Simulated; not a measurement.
# Run report: Si, single-point calculation

Si (Imma, 4 atoms in the cell), computed with DFT PBE, scalar-relativistic, plane waves, PAW, no spin polarisation.

The structure was made by a generator, so it may or may not be a known phase. Figures and captions count atoms from 1; the log counts them from 0 in places.

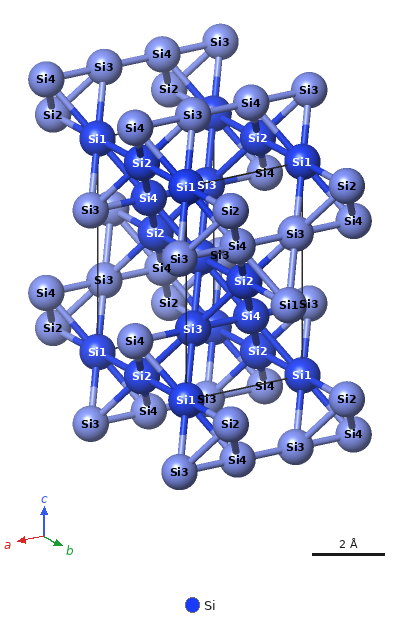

The structure as given in the input (ball-and-stick view of the cell 2 times as large as that of the calculation, set on its symmetry axes, seen at an oblique angle; neighbours outside the cell are drawn fainter; atoms are numbered from 1 in the order of the input).

Input
```yaml
crystal:
  lattice:
    - [-1.92047573, 2.32990825, 3.17992577]
    - [1.92047573, -2.32990825, 3.17992577]
    - [1.92047573, 2.32990825, -3.17992577]
  atoms:
    - { symbol: Si, position: [0.0, 0.0, 0.0] }
    - { symbol: Si, position: [0.5, 0.0, 0.5] }
    - { symbol: Si, position: [0.0, 0.0, 0.5] }
    - { symbol: Si, position: [0.0, 0.5, 0.0] }
basis:
  ecutwfc: 420
kpoints:
  mp_grid: { grid: [6, 6, 6] }
hamiltonian:
  xc: pbe
scf:
  occupations: { method: gaussian, width: 0.1 }
  lower_state_search: "off"
output:
  forces: true
  stress: true
  eigenvalues: true
```

Command:
```bash
dft run input.yaml --threads 1 --pin off --max-ram 2560MiB --backend cpu --events-out ev --progress --plain --runs-dir out
```

The program's output
```
Engine: dft, aarch64-unknown-linux-gnu
Pseudopotentials: kind: paw
Pseudopotential: Si, paw, valence charge 4, recommended cutoff 420 eV (normal), Si.paw
Functional definition: PBE
  parameter kappa = 0.804
  parameter beta = 0.06672455060314922
  exchange = pbe_x(kappa = kappa, mu = beta*pi^2/3)
  correlation = pbe_c(beta = beta)
Crystal: 4 atoms, lattice volume = 56.915 Å³
Basis set: ecut = 420 eV, 1107 PW (Γ), exchange–correlation on 60×60×60 points (8 copies of the dense FFT grid, shifted against one another)
Bands: 12, of which v1, the nominal top of the filled ones, is band 8 counted from 1 (7 counted from 0)
Symmetry: 8 space group operations
Space group: Imma (ITA 74), of the structure as read, at distance tolerance 3.8e-5 Å
k-points: 46 of 216
Non-local potential: Si, projectors of the file, l = 0: 2, l = 1: 2, l = 2: 2
PAW form: soft (Blöchl's): semilocal exchange-correlation on the pseudo side does not see the compensation charge
PAW one-centre angular grid: Si, 110 points (default); XC on 64 Gauss nodes
Initial density: superposition of atomic densities (neutral atoms: chi_scale 0, normalization atom), corrected by the library's trained network
Initial wavefunctions: pseudopotential atomic-orbital guess
Functional: x = pbe(κ = 0.804, μ = 0.2195149727645171), c = pbe(β = 0.06672455060314922)
SCF iter   1: F=—  HF=-2534.895278 eV  |F-HF|=—  |Δ(HF+E_count)|=         —  Δρ=6.57e-3  dr2=2.28e-2  ethr=1.77e-3  ⟨swp⟩=6.5  Hψ=4297  notcnv=0
preconditioner: auto → Kerker (q_TF=auto, 2.208 Å⁻¹)  [metal: Δε(μ)=0.068 eV  Ē_g=9.072 eV  σ=0.100 eV  W_gap=0.36  n_scr=14 (ndim 8)  ℏωp=19.7 eV  f_vac=0.000  D(μ)=1.28/eV (n_scr^D=10)]
SCF iter   2: F=—  HF=-2534.894848 eV  |F-HF|=—  |Δ(HF+E_count)|=   4.30e-4  Δρ=4.12e-3  dr2=9.09e-3  ethr=1.43e-4  ⟨swp⟩=1.0  Hψ=921  notcnv=0
SCF iter   3: F=—  HF=-2534.896014 eV  |F-HF|=—  |Δ(HF+E_count)|=   1.17e-3  Δρ=7.59e-4  dr2=5.39e-4  ethr=5.68e-5  ⟨swp⟩=2.1  Hψ=892  notcnv=0
SCF iter   4: F=—  HF=-2534.895895 eV  |F-HF|=—  |Δ(HF+E_count)|=   1.18e-4  Δρ=2.57e-4  dr2=6.53e-5  ethr=3.37e-6  ⟨swp⟩=2.6  Hψ=921  notcnv=0
SCF iter   5: F=—  HF=-2534.895972 eV  |F-HF|=—  |Δ(HF+E_count)|=   7.69e-5  Δρ=1.22e-4  dr2=8.86e-6  ethr=4.08e-7  ⟨swp⟩=2.1  Hψ=893  notcnv=0
SCF iter   6: F=—  HF=-2534.895972 eV  |F-HF|=—  |Δ(HF+E_count)|=   3.18e-7  Δρ=4.25e-5  dr2=1.14e-6  ethr=5.54e-8  ⟨swp⟩=2.1  Hψ=831  notcnv=0
SCF iter   7: F=-2534.895972 eV  HF=-2534.895972 eV  |F-HF|=2.92e-9  |Δ(HF+E_count)|=   1.84e-7  Δρ=2.95e-6  dr2=5.90e-9  ethr=6.25e-10  ⟨swp⟩=4.8  Hψ=3110  notcnv=0
SCF 1 converged in 7 iterations: F = -2534.895972 eV  dr2 = 5.90e-9
  greatest PAW one-centre occupation: 0.725 electrons in one spin orbital (limit 2), on the Si atom at site 3 (counted from 0), in its partial waves of l = 0
SCF converged after 7 iterations
Free energy (F): -2534.895972 eV
Harris-Foulkes:  -2534.895972 eV  (|F-HF|=2.92e-9)
Internal energy: -2534.889579 eV  (E = F + TS)
E sigma→0 (E₀):  -2534.892775 eV
Entropy (-TS):   -0.006393 eV (-1.598 meV/atom)
Fermi energy:    9.814600 eV
--- Per-component energies (eV) ---
  E_band       = 58.449549
  E_kinetic    = 197.046085
  E_local      = -132.616725  (includes V_loc(G=0)·N_el)
  E_nonlocal   = 116.280356
  E_hartree    = 47.249481
  E_xc         = -235.077070
  E_vxc        = -205.364672  (∫ρ·V_xc dr)
  E_paw        = -2053.253259  (= ΣΔE_a)
  E_vpaw       = -11.394781  (= ΣTr[D̂ρ^β])
  E_aug_tail   = 0.000027  (compensation charges beyond the density's cutoff)
  E_ewald      = -474.518473
  E_smearing   = -0.006393  (= −TS)
  E_closure    = -0.000000  (closes the sum)
  Σ components = -2534.895972   (vs F -2534.895972, Δ=0.00e0)
--- Forces (eV/Å), atoms counted from 1 ---
  atom   1  Si    -0.00000000     0.00000000     0.00000000
  atom   2  Si    -0.00000000     0.00000000    -0.00000000
  atom   3  Si    -0.00000000     0.00000000     0.00000000
  atom   4  Si     0.00000000    -0.00000000     0.00000000
  max |Σ_I F_I| component: 1.18e-30 eV/Å
--- Stress (GPa, compression-positive) ---
      120.369159       0.000000       0.000000
        0.000000      42.604797      -0.000000
        0.000000      -0.000000      62.910974
  P = ⅓ Tr σ = 75.2950 GPa (752.950 kbar)
--- Band table (eV; the first three rows and the last of 46) ---
  k-point 0: bands = ["-5.8373", "1.0576", "4.4711", "5.4629", "5.4745", "5.7548", "7.4599", "8.0147", "9.2054", "9.9977", "10.5180", "13.0917"]
  k-point 1: bands = ["-5.4782", "0.3936", "3.7009", "4.1098", "5.5549", "6.1533", "7.7030", "8.6635", "9.7886", "9.8694", "11.6792", "14.0111"]
  k-point 2: bands = ["-4.4439", "-1.1147", "3.0142", "3.0216", "4.4205", "5.3027", "9.5774", "9.5802", "10.5522", "11.8286", "13.5905", "14.6590"]
  k-point 45: bands = ["-3.7875", "-2.4715", "1.8352", "4.2132", "4.5759", "4.8670", "10.6601", "12.1884", "12.3082", "12.7611", "13.2982", "13.8413"]
```

Summary

```json
{"quantity": "outcome", "value": "converged"}
{"quantity": "space group (tolerance 0.01 Å)", "value": "Imma (74)"}
{"quantity": "electrons treated", "value": "16"}
{"quantity": "free energy", "value": "−2534.8960 eV"}
{"quantity": "Fermi energy", "value": "9.815 eV"}
{"quantity": "gap on the k-point mesh", "value": "none (metallic)"}
{"quantity": "pressure", "value": "75.29 GPa"}
{"quantity": "largest force (length of the vector)", "value": "under 0.001 eV/Å"}
{"quantity": "hardware", "value": "1 thread of Arm Neoverse V1, 24 GiB of memory available, shared host"}
{"quantity": "wall time", "value": "2.5 s"}
{"quantity": "peak memory", "value": "0.3 GiB"}
```
